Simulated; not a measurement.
# Mg on the In site in InP: how the atoms around it move

Mg on the In site in InP, a crystal with space group F4̄3m: charge state −1, in a supercell of 64 atoms whose total spin moment was set to 2 μB. The atoms were relaxed with PBE.

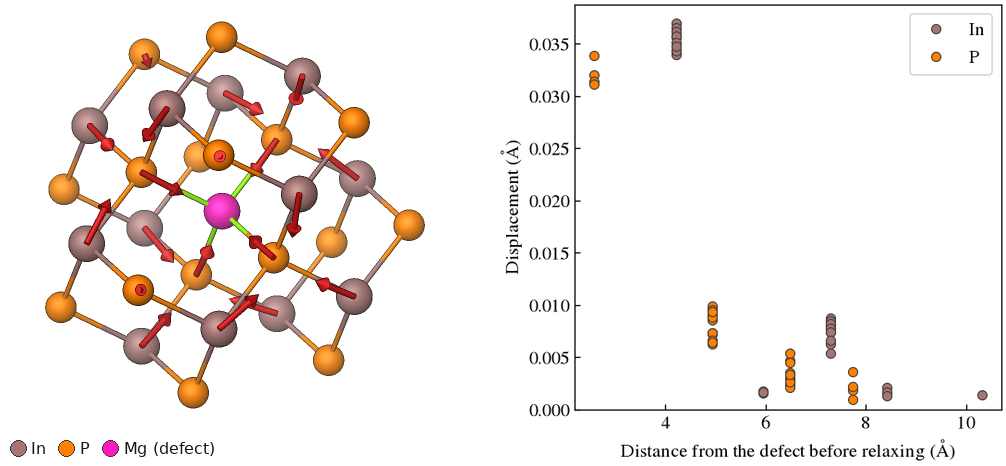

Left: the surroundings of the defect before relaxing, with arrows 41 times as long as the displacements. Right: how far each other atom moves.

The nearest neighbours of the Mg atom are four P. Their distance from it shrinks from 2.58 to 2.55 Å on average. The largest displacement of another atom is 0.04 Å; beyond 6.0 Å, half the shortest distance between a defect and its periodic image, no atom moves by more than 0.01 Å.

The run (relaxation of atoms, PBE, spin-polarised, MgIn31P32, 64 atoms, charge -1, k-mesh 1×1×1, cutoff 420 eV) took 2.2 min on 4 threads of Arm Neoverse V1, shared host.
